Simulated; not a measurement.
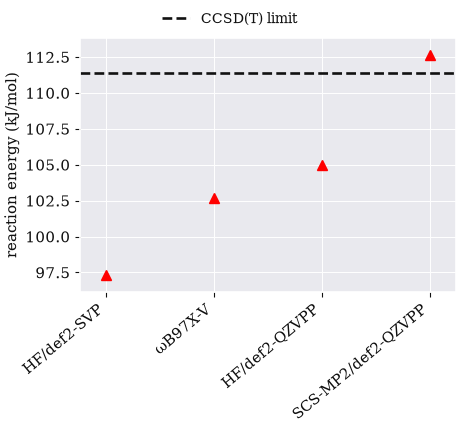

Electronic reaction energy of InNH₂Br₂ ([NH2][In]([Br])[Br]) + H₂ ([H][H]) → InNH₃Br ([NH2][InH][Br]) + HBr (Br) (SMILES in brackets) at several levels (functionals in def2-TZVPP unless a basis is named), isolated molecules at PBE0-D4 triple-zeta geometries, minima by their frequencies, no zero-point or thermal terms. The line is frozen-core CCSD(T) at the basis limit (MP2 extrapolated from triple and quadruple zeta, plus CCSD(T) less MP2 in a smaller set). The distance of HF/def2-SVP and SCS-MP2/def2-QZVPP to the limit includes basis error. Core potentials past Kr. The limit lies 7.8 kJ/mol from CCSD(T)/def2-TZVPP, so the line itself is uncertain by a part of that.

> What range do the values span, the line included?

From 97.3 kJ/mol (HF/def2-SVP) to 112.6 kJ/mol (SCS-MP2/def2-QZVPP).

> Give the values.

```
             level  kJ/mol  less CCSD(T) limit
       HF/def2-SVP    97.3               −14.0
           ωB97X-V   102.7                −8.7
     HF/def2-QZVPP   105.0                −6.3
SCS-MP2/def2-QZVPP   112.6                 1.3
     CCSD(T) limit   111.4                 0.0
```

Caveats: no scalar relativity up to krypton; outer-core shells are correlated without core-valence functions, which makes the correlated values less sure; spin-orbit coupling is left out, and with In it can shift these values.
